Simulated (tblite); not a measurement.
## C5H4BF3O3: geometry relaxation

The run: geometry relaxation of C5H4BF3O3. Method and program: GFN2-xTB geometry optimisation, gas phase (tblite 0.8.0).

It belongs to a series of runs on one base structure; here: H on C replaced by COCF3.

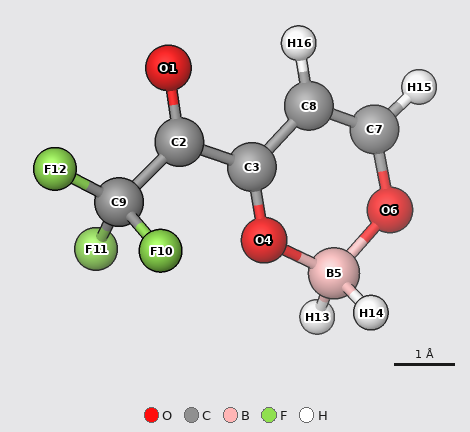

Figure 1. The input geometry (ball-and-stick view, seen at a tilt; atoms are numbered from 1 in the order of the input).

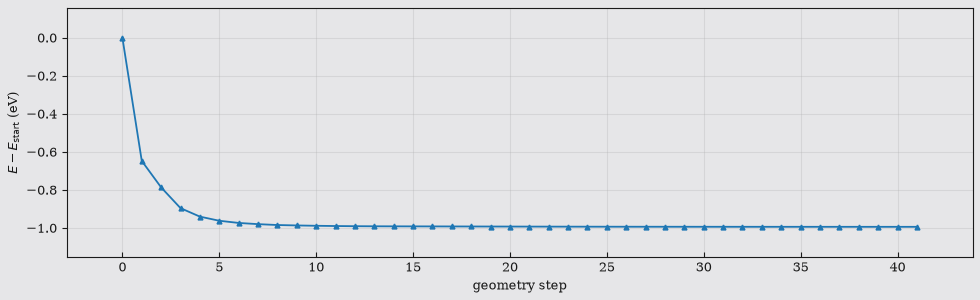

Figure 2. Progress of the relaxation, step by step (steps are counted from 0).

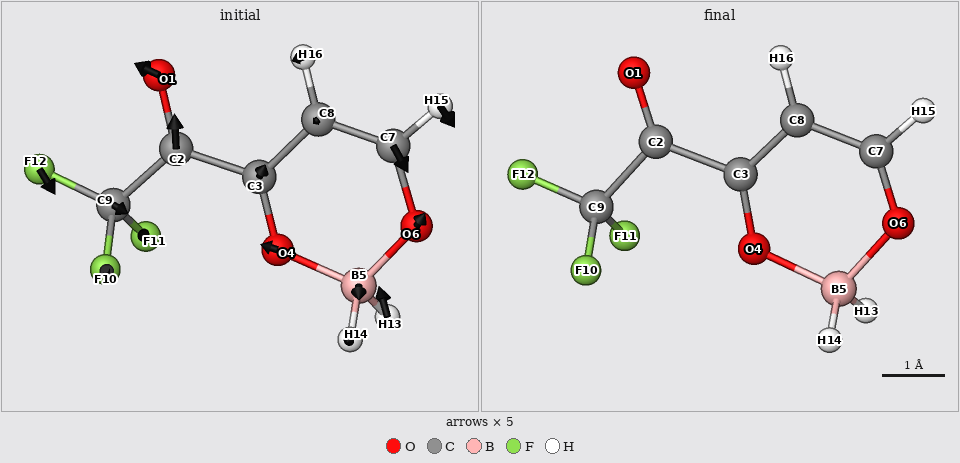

Figure 3. Before (left) and after (right) the relaxation, at one scale (ball-and-stick view, seen at a tilt). The black arrows give the displacements, magnified 5 times. Over 41 geometry steps the energy falls by 0.994 eV. Largest force component: 4.4 eV/Å at the start, 0.008 eV/Å at the end. C2 moves most after the best rigid fit: 0.12 Å. By element the largest moves are C 0.12 Å, H 0.11 Å, O 0.10 Å, F 0.10 Å, B 0.06 Å. Distances before and after: O6–C7 1.388 → 1.248 Å, O4–B5 1.462 → 1.549 Å, C7–C8 1.318 → 1.403 Å, B5–O6 1.478 → 1.553 Å. Among the angles that change: H13–B5–H14 107.6° → 116.6°, C3–C2–C9 121.4° → 113.8°, O1–C2–C3 117.6° → 124.9°. (Atoms are counted from 1 in the order of the input.)

The input and output of the run follow.

**Input file**
```
{"job": {"kind": "relax", "xc": "GFN2-xTB", "basis": "xTB"}, "charge": 0, "multiplicity": 1}
O      1.799100     0.055000     1.894800
C      1.432800    -0.335600     0.752700
C      0.114300     0.072400     0.290300
O     -0.267300    -0.298700    -0.842100
B     -1.567000     0.030100    -1.424100
O     -2.374300     0.884200    -0.527100
C     -1.903800     1.286600     0.715500
C     -0.714500     0.921100     1.151200
C      2.320400    -1.204900    -0.087400
F      2.533400    -0.484400    -1.258900
F      1.610400    -2.358700    -0.411100
F      3.509200    -1.495600     0.493100
H     -2.188300    -0.926400    -1.773600
H     -1.347900     0.709200    -2.413200
H     -2.570100     1.914400     1.308400
H     -0.394100     1.240200     2.120000
```

The first line tells a small driver script what to run in tblite; the rest is the geometry in Å.

Launched with:
```bash
OMP_NUM_THREADS=1 python <driver script> task.json out
```

**Output**
```
step      E/eV     max force
  0   -1097.72667    4.849
  1   -1098.37417    4.330
  2   -1098.51340    3.130
  3   -1098.62242    1.425
  4   -1098.66697    0.731
  5   -1098.68868    0.507
  6   -1098.70016    0.265
  7   -1098.70648    0.209
  8   -1098.71112    0.171
  9   -1098.71330    0.147
 10   -1098.71510    0.129
 11   -1098.71639    0.088
 12   -1098.71727    0.064
 13   -1098.71776    0.041
 14   -1098.71802    0.037
 15   -1098.71821    0.036
 16   -1098.71840    0.042
 17   -1098.71859    0.032
 18   -1098.71878    0.034
 19   -1098.71898    0.034
 20   -1098.71918    0.046
 21   -1098.71937    0.037
 22   -1098.71954    0.030
 23   -1098.71970    0.031
 24   -1098.71985    0.028
 25   -1098.71998    0.030
 26   -1098.72008    0.027
 27   -1098.72015    0.019
 28   -1098.72021    0.022
 29   -1098.72027    0.023
 30   -1098.72033    0.025
 31   -1098.72039    0.022
 32   -1098.72044    0.016
 33   -1098.72048    0.015
 34   -1098.72050    0.014
 35   -1098.72052    0.013
 36   -1098.72054    0.012
 37   -1098.72056    0.012
 38   -1098.72058    0.011
 39   -1098.72059    0.010
 40   -1098.72061    0.013
 41   -1098.72062    0.009
```

**Trajectory as extended XYZ (Å, eV, eV/Å), 14 of the 42 frames kept, from step=0 to step=41**
```
16
Properties=species:S:1:pos:R:3:forces:R:3 step=0 energy=-1097.72667
O     1.7991    0.0550    1.8948   -0.3930  -1.0430  -2.5320
C     1.4328   -0.3356    0.7527    0.7320   1.5800   4.4240
C     0.1143    0.0724    0.2903   -0.8680   0.7210   0.3130
O    -0.2673   -0.2987   -0.8421   -0.0400  -0.5460  -0.4370
B    -1.5670    0.0301   -1.4241   -0.0500   0.6780  -0.6860
O    -2.3743    0.8842   -0.5271    0.1050   1.4670   3.5700
C    -1.9038    1.2866    0.7155   -2.8010  -0.6480  -3.9050
C    -0.7145    0.9211    1.1512    2.3590  -1.0670   0.3260
C     2.3204   -1.2049   -0.0874   -0.0410  -0.3410  -1.2310
F     2.5334   -0.4844   -1.2589    0.2120  -1.2770   1.0020
F     1.6104   -2.3587   -0.4111    1.4380   1.1760   0.2010
F     3.5092   -1.4956    0.4931   -1.4380   0.0680  -0.9790
H    -2.1883   -0.9264   -1.7736    0.1980  -0.1810   0.2040
H    -1.3479    0.7092   -2.4132    0.1720  -0.2690   0.0280
H    -2.5701    1.9144    1.3084   -0.0270  -0.1980  -0.4370
H    -0.3941    1.2402    2.1200    0.4430  -0.1210   0.1390
16
Properties=species:S:1:pos:R:3:forces:R:3 step=3 energy=-1098.62242
O     1.8200    0.0471    1.8970    0.0790  -0.3640  -0.6270
C     1.4308   -0.3150    0.8115    0.2520   0.4740   1.3200
C     0.0847    0.0964    0.3031    0.1860  -0.3100  -0.3040
O    -0.2548   -0.3192   -0.8438    0.1980  -0.1090   0.2770
B    -1.5764    0.0470   -1.4651   -0.1910   0.0520  -0.3240
O    -2.3954    0.9181   -0.4608   -0.1520   0.2430   0.4880
C    -1.9362    1.2706    0.6571   -0.3230  -0.1760  -0.5500
C    -0.6808    0.8974    1.1399   -0.2060   0.3400   0.4280
C     2.3037   -1.2013   -0.1128   -0.3270   0.3640   0.2750
F     2.5439   -0.5236   -1.2358    0.2010  -0.1890  -0.2310
F     1.6562   -2.3287   -0.4075    0.2560  -0.1190  -0.1110
F     3.4712   -1.4982    0.4622   -0.2180  -0.0850  -0.2290
H    -2.1831   -0.9297   -1.7573   -0.0190  -0.0570   0.3450
H    -1.3437    0.7084   -2.4111    0.0660   0.3120  -0.1780
H    -2.5713    1.9052    1.2887   -0.0110  -0.1280  -0.2280
H    -0.3765    1.2344    2.1235    0.2100  -0.2480  -0.3520
16
Properties=species:S:1:pos:R:3:forces:R:3 step=6 energy=-1098.70016
O     1.8492    0.0406    1.9143    0.0640  -0.0390   0.0400
C     1.4293   -0.3010    0.8473    0.1520  -0.0220   0.0390
C     0.0852    0.0936    0.3093   -0.0090  -0.0060   0.1260
O    -0.2439   -0.3316   -0.8345   -0.0340   0.0200   0.0280
B    -1.5880    0.0552   -1.4860    0.0450   0.0810   0.1080
O    -2.4171    0.9245   -0.4576    0.0570  -0.1170  -0.2310
C    -1.9465    1.2663    0.6467   -0.0520  -0.0130  -0.0480
C    -0.6888    0.9025    1.1386   -0.0750  -0.0110  -0.1240
C     2.2847   -1.1824   -0.1052    0.0960  -0.1040  -0.1280
F     2.5557   -0.5402   -1.2459   -0.0670   0.0410  -0.0250
F     1.6764   -2.3303   -0.4134   -0.1090   0.0130  -0.0030
F     3.4537   -1.5030    0.4464    0.0470   0.0410   0.1080
H    -2.1855   -0.9347   -1.7297   -0.0440  -0.0030   0.1540
H    -1.3394    0.7319   -2.4230   -0.0180   0.1210  -0.0050
H    -2.5764    1.8974    1.2721   -0.1640   0.0490   0.0210
H    -0.3562    1.2201    2.1092    0.1110  -0.0510  -0.0630
16
Properties=species:S:1:pos:R:3:forces:R:3 step=9 energy=-1098.71330
O     1.8642    0.0349    1.9230    0.0150  -0.0530  -0.0690
C     1.4395   -0.3008    0.8560   -0.0220  -0.0370  -0.0460
C     0.0861    0.0905    0.3187    0.0140  -0.0060  -0.0470
O    -0.2414   -0.3328   -0.8273    0.0760  -0.0110   0.0110
B    -1.5876    0.0634   -1.4833    0.0130  -0.0100  -0.0220
O    -2.4157    0.9182   -0.4727    0.0270   0.0470   0.0190
C    -1.9576    1.2647    0.6371    0.0100   0.0100   0.0110
C    -0.6965    0.9038    1.1310    0.0070   0.0070   0.0560
C     2.2878   -1.1849   -0.1107    0.0000   0.0140   0.0430
F     2.5527   -0.5406   -1.2514   -0.0270  -0.0020   0.0260
F     1.6710   -2.3296   -0.4153   -0.0320   0.0430   0.0160
F     3.4542   -1.5011    0.4511    0.0340  -0.0030  -0.0140
H    -2.1892   -0.9340   -1.7073    0.0200   0.0770   0.0620
H    -1.3406    0.7484   -2.4242   -0.0340  -0.0300   0.1050
H    -2.5926    1.8970    1.2660   -0.0690  -0.0670  -0.1110
H    -0.3420    1.2119    2.0979   -0.0300   0.0220  -0.0390
16
Properties=species:S:1:pos:R:3:forces:R:3 step=13 energy=-1098.71776
O     1.8715    0.0261    1.9195   -0.0110   0.0040   0.0370
C     1.4406   -0.3048    0.8539    0.0170   0.0160   0.0210
C     0.0884    0.0905    0.3186    0.0140   0.0050  -0.0060
O    -0.2324   -0.3346   -0.8277   -0.0060   0.0170  -0.0120
B    -1.5842    0.0658   -1.4788    0.0090   0.0050   0.0260
O    -2.4100    0.9217   -0.4776    0.0260  -0.0080  -0.0250
C    -1.9582    1.2641    0.6346    0.0080  -0.0040   0.0040
C    -0.6975    0.9024    1.1305    0.0140   0.0020   0.0020
C     2.2885   -1.1847   -0.1090   -0.0150  -0.0070  -0.0280
F     2.5487   -0.5403   -1.2500    0.0090   0.0110  -0.0110
F     1.6649   -2.3251   -0.4129    0.0020  -0.0280   0.0100
F     3.4574   -1.5010    0.4491   -0.0200  -0.0090  -0.0320
H    -2.1897   -0.9262   -1.6912   -0.0170  -0.0240   0.0070
H    -1.3446    0.7519   -2.4134    0.0120   0.0060  -0.0220
H    -2.6103    1.8883    1.2498   -0.0210  -0.0120   0.0080
H    -0.3409    1.2147    2.0934   -0.0210   0.0270   0.0230
16
Properties=species:S:1:pos:R:3:forces:R:3 step=16 energy=-1098.71840
O     1.8714    0.0246    1.9226   -0.0110  -0.0100  -0.0010
C     1.4419   -0.3037    0.8555    0.0050  -0.0010  -0.0040
C     0.0904    0.0919    0.3181    0.0020   0.0240   0.0200
O    -0.2306   -0.3331   -0.8286    0.0170   0.0140   0.0270
B    -1.5830    0.0662   -1.4769   -0.0040  -0.0070  -0.0410
O    -2.4060    0.9223   -0.4797    0.0080  -0.0010   0.0000
C    -1.9574    1.2634    0.6343   -0.0040  -0.0020  -0.0020
C    -0.6961    0.9026    1.1311   -0.0120   0.0200   0.0090
C     2.2868   -1.1848   -0.1110    0.0080  -0.0040   0.0010
F     2.5487   -0.5395   -1.2512   -0.0230  -0.0060  -0.0090
F     1.6642   -2.3271   -0.4116   -0.0110   0.0090  -0.0070
F     3.4559   -1.5025    0.4445    0.0160  -0.0110  -0.0060
H    -2.1912   -0.9270   -1.6876    0.0100   0.0080   0.0100
H    -1.3439    0.7524   -2.4136    0.0030  -0.0200  -0.0050
H    -2.6152    1.8846    1.2474    0.0080  -0.0160   0.0110
H    -0.3435    1.2185    2.0952   -0.0120   0.0030  -0.0050
16
Properties=species:S:1:pos:R:3:forces:R:3 step=19 energy=-1098.71898
O     1.8699    0.0213    1.9263    0.0250  -0.0190   0.0000
C     1.4440   -0.3026    0.8567   -0.0160  -0.0050   0.0000
C     0.0930    0.0972    0.3206    0.0010   0.0050  -0.0060
O    -0.2266   -0.3289   -0.8260   -0.0020   0.0020  -0.0070
B    -1.5816    0.0659   -1.4792    0.0220   0.0030   0.0260
O    -2.4008    0.9225   -0.4827   -0.0310   0.0110   0.0010
C    -1.9573    1.2624    0.6335   -0.0090   0.0000  -0.0100
C    -0.6962    0.9060    1.1329    0.0030   0.0060  -0.0010
C     2.2862   -1.1857   -0.1130   -0.0010   0.0120   0.0210
F     2.5448   -0.5396   -1.2537   -0.0220  -0.0180   0.0030
F     1.6614   -2.3276   -0.4113   -0.0100   0.0270  -0.0070
F     3.4568   -1.5059    0.4384    0.0080   0.0000  -0.0070
H    -2.1913   -0.9273   -1.6826    0.0180  -0.0040  -0.0040
H    -1.3423    0.7497   -2.4159    0.0060  -0.0140  -0.0290
H    -2.6193    1.8782    1.2473    0.0050  -0.0080   0.0060
H    -0.3483    1.2236    2.0974    0.0050   0.0020   0.0130
16
Properties=species:S:1:pos:R:3:forces:R:3 step=22 energy=-1098.71954
O     1.8718    0.0151    1.9300    0.0120  -0.0090   0.0070
C     1.4450   -0.3022    0.8587    0.0180   0.0010   0.0170
C     0.0956    0.1032    0.3226    0.0030  -0.0150  -0.0070
O    -0.2230   -0.3240   -0.8239   -0.0150   0.0110  -0.0140
B    -1.5773    0.0660   -1.4796    0.0090   0.0050   0.0090
O    -2.4001    0.9241   -0.4855   -0.0030   0.0040   0.0020
C    -1.9582    1.2615    0.6320    0.0030   0.0080   0.0110
C    -0.6962    0.9106    1.1341    0.0050  -0.0050  -0.0130
C     2.2852   -1.1852   -0.1128   -0.0150  -0.0020  -0.0180
F     2.5377   -0.5420   -1.2561    0.0030   0.0180  -0.0020
F     1.6566   -2.3246   -0.4117   -0.0200  -0.0110   0.0160
F     3.4585   -1.5089    0.4314   -0.0210   0.0180  -0.0020
H    -2.1881   -0.9280   -1.6780    0.0290  -0.0070  -0.0050
H    -1.3399    0.7442   -2.4219    0.0040  -0.0180   0.0000
H    -2.6227    1.8707    1.2485   -0.0130   0.0090   0.0090
H    -0.3524    1.2285    2.1007    0.0000  -0.0060  -0.0100
16
Properties=species:S:1:pos:R:3:forces:R:3 step=25 energy=-1098.71998
O     1.8753    0.0089    1.9338   -0.0110  -0.0020  -0.0080
C     1.4469   -0.3021    0.8614   -0.0110   0.0000  -0.0130
C     0.0979    0.1060    0.3234   -0.0020   0.0060   0.0120
O    -0.2215   -0.3189   -0.8241    0.0280   0.0000   0.0120
B    -1.5729    0.0666   -1.4787   -0.0110  -0.0070  -0.0200
O    -2.4003    0.9263   -0.4866    0.0160   0.0010   0.0090
C    -1.9588    1.2619    0.6319    0.0000   0.0040   0.0050
C    -0.6956    0.9134    1.1336   -0.0100  -0.0010   0.0050
C     2.2822   -1.1847   -0.1144   -0.0090   0.0030  -0.0070
F     2.5321   -0.5414   -1.2581   -0.0040   0.0120  -0.0050
F     1.6500   -2.3232   -0.4098   -0.0070  -0.0060   0.0100
F     3.4570   -1.5088    0.4258   -0.0100   0.0020  -0.0020
H    -2.1809   -0.9296   -1.6753    0.0190  -0.0110   0.0030
H    -1.3373    0.7374   -2.4268    0.0040   0.0010   0.0140
H    -2.6267    1.8662    1.2507    0.0040   0.0060   0.0000
H    -0.3552    1.2310    2.1016    0.0050  -0.0100  -0.0150
16
Properties=species:S:1:pos:R:3:forces:R:3 step=28 energy=-1098.72021
O     1.8758    0.0054    1.9349   -0.0060   0.0020   0.0000
C     1.4469   -0.3018    0.8618   -0.0080   0.0040   0.0000
C     0.0988    0.1082    0.3248   -0.0040   0.0040  -0.0070
O    -0.2178   -0.3161   -0.8234    0.0000  -0.0010  -0.0100
B    -1.5711    0.0663   -1.4793    0.0150  -0.0040   0.0140
O    -2.3985    0.9273   -0.4870   -0.0010  -0.0070  -0.0090
C    -1.9591    1.2625    0.6324   -0.0020  -0.0030  -0.0060
C    -0.6963    0.9145    1.1339   -0.0010  -0.0050   0.0080
C     2.2795   -1.1841   -0.1161   -0.0040   0.0050   0.0040
F     2.5285   -0.5400   -1.2598   -0.0130  -0.0090  -0.0010
F     1.6457   -2.3230   -0.4078    0.0010   0.0090  -0.0070
F     3.4549   -1.5085    0.4224   -0.0030  -0.0010  -0.0030
H    -2.1750   -0.9323   -1.6733    0.0040  -0.0150   0.0040
H    -1.3353    0.7344   -2.4280    0.0020   0.0140   0.0000
H    -2.6286    1.8646    1.2518    0.0070   0.0080  -0.0050
H    -0.3560    1.2316    2.1011    0.0120   0.0000   0.0180
16
Properties=species:S:1:pos:R:3:forces:R:3 step=32 energy=-1098.72044
O     1.8746    0.0027    1.9364   -0.0030   0.0070   0.0080
C     1.4455   -0.3006    0.8622    0.0080   0.0000   0.0050
C     0.0990    0.1110    0.3252    0.0050  -0.0040   0.0040
O    -0.2143   -0.3127   -0.8242   -0.0060   0.0100   0.0050
B    -1.5663    0.0644   -1.4788   -0.0010  -0.0020  -0.0110
O    -2.3966    0.9265   -0.4881   -0.0010  -0.0060   0.0120
C    -1.9594    1.2625    0.6321    0.0070  -0.0020   0.0040
C    -0.6972    0.9146    1.1361    0.0040  -0.0020  -0.0020
C     2.2756   -1.1826   -0.1173    0.0020  -0.0050  -0.0020
F     2.5215   -0.5401   -1.2622   -0.0040   0.0000  -0.0040
F     1.6409   -2.3213   -0.4072   -0.0070  -0.0030  -0.0040
F     3.4520   -1.5080    0.4184    0.0040   0.0020  -0.0020
H    -2.1668   -0.9378   -1.6705    0.0060   0.0080   0.0010
H    -1.3330    0.7338   -2.4282   -0.0040  -0.0030   0.0060
H    -2.6286    1.8652    1.2512    0.0010   0.0050  -0.0150
H    -0.3545    1.2312    2.1035   -0.0100  -0.0070  -0.0070
16
Properties=species:S:1:pos:R:3:forces:R:3 step=35 energy=-1098.72052
O     1.8738    0.0027    1.9378    0.0040   0.0000  -0.0020
C     1.4458   -0.3002    0.8631   -0.0020  -0.0030  -0.0010
C     0.0997    0.1115    0.3257    0.0010   0.0000   0.0040
O    -0.2137   -0.3105   -0.8243    0.0130  -0.0020   0.0010
B    -1.5647    0.0638   -1.4790   -0.0070   0.0060   0.0070
O    -2.3962    0.9253   -0.4875   -0.0030  -0.0060   0.0000
C    -1.9587    1.2621    0.6322   -0.0020   0.0010  -0.0030
C    -0.6969    0.9143    1.1366   -0.0020   0.0010   0.0000
C     2.2746   -1.1826   -0.1177    0.0000   0.0010   0.0010
F     2.5187   -0.5403   -1.2633   -0.0010   0.0010   0.0020
F     1.6387   -2.3209   -0.4075    0.0000   0.0010   0.0050
F     3.4516   -1.5077    0.4166    0.0030  -0.0030  -0.0070
H    -2.1637   -0.9389   -1.6694   -0.0010  -0.0010  -0.0050
H    -1.3328    0.7337   -2.4278   -0.0030   0.0010  -0.0050
H    -2.6286    1.8662    1.2491    0.0020   0.0070  -0.0030
H    -0.3551    1.2305    2.1041   -0.0060  -0.0030   0.0040
16
Properties=species:S:1:pos:R:3:forces:R:3 step=38 energy=-1098.72058
O     1.8740    0.0028    1.9386    0.0100  -0.0040   0.0000
C     1.4461   -0.3003    0.8639    0.0040   0.0020   0.0040
C     0.1004    0.1118    0.3267   -0.0040  -0.0010  -0.0050
O    -0.2113   -0.3089   -0.8241   -0.0040   0.0000  -0.0070
B    -1.5644    0.0641   -1.4785    0.0050  -0.0040   0.0010
O    -2.3964    0.9232   -0.4869    0.0000  -0.0020  -0.0090
C    -1.9585    1.2620    0.6320   -0.0040   0.0020  -0.0040
C    -0.6970    0.9142    1.1371   -0.0040  -0.0010   0.0020
C     2.2738   -1.1825   -0.1180    0.0010   0.0000   0.0000
F     2.5162   -0.5402   -1.2639    0.0000   0.0030   0.0020
F     1.6369   -2.3205   -0.4070    0.0020  -0.0010   0.0060
F     3.4518   -1.5080    0.4139    0.0010  -0.0040  -0.0040
H    -2.1611   -0.9399   -1.6694   -0.0020  -0.0020  -0.0030
H    -1.3332    0.7336   -2.4280   -0.0050   0.0020   0.0030
H    -2.6280    1.8683    1.2468    0.0010   0.0060   0.0050
H    -0.3567    1.2293    2.1052   -0.0010   0.0020   0.0090
16
Properties=species:S:1:pos:R:3:forces:R:3 step=41 energy=-1098.72062
O     1.8753    0.0026    1.9391    0.0030  -0.0010  -0.0010
C     1.4465   -0.3002    0.8647    0.0020   0.0020  -0.0020
C     0.1004    0.1118    0.3271    0.0010   0.0020   0.0040
O    -0.2101   -0.3078   -0.8245   -0.0030   0.0030   0.0050
B    -1.5639    0.0638   -1.4783    0.0020  -0.0060  -0.0070
O    -2.3966    0.9218   -0.4871    0.0020   0.0080   0.0030
C    -1.9587    1.2622    0.6314    0.0010   0.0000   0.0010
C    -0.6976    0.9139    1.1376   -0.0020  -0.0030   0.0010
C     2.2734   -1.1824   -0.1180    0.0010  -0.0010   0.0000
F     2.5146   -0.5397   -1.2639   -0.0010   0.0010   0.0000
F     1.6360   -2.3203   -0.4059    0.0000  -0.0020   0.0010
F     3.4521   -1.5086    0.4118    0.0010   0.0000   0.0010
H    -2.1596   -0.9407   -1.6700   -0.0010  -0.0020  -0.0010
H    -1.3341    0.7339   -2.4277   -0.0030   0.0020   0.0020
H    -2.6274    1.8705    1.2456    0.0010  -0.0010  -0.0030
H    -0.3581    1.2284    2.1067   -0.0050  -0.0020  -0.0060
```

**Key numbers**

- outcome: converged
- total energy: −1098.7206 eV
- hardware: 1 CPU thread, shared host
- peak memory: 0.17 GiB

Time and hardware: the GFN2-xTB geometry optimisation behind this (16 atoms in its input) took 0.25 s on one thread of Arm Neoverse V2. The machine was shared, so the time is rough.
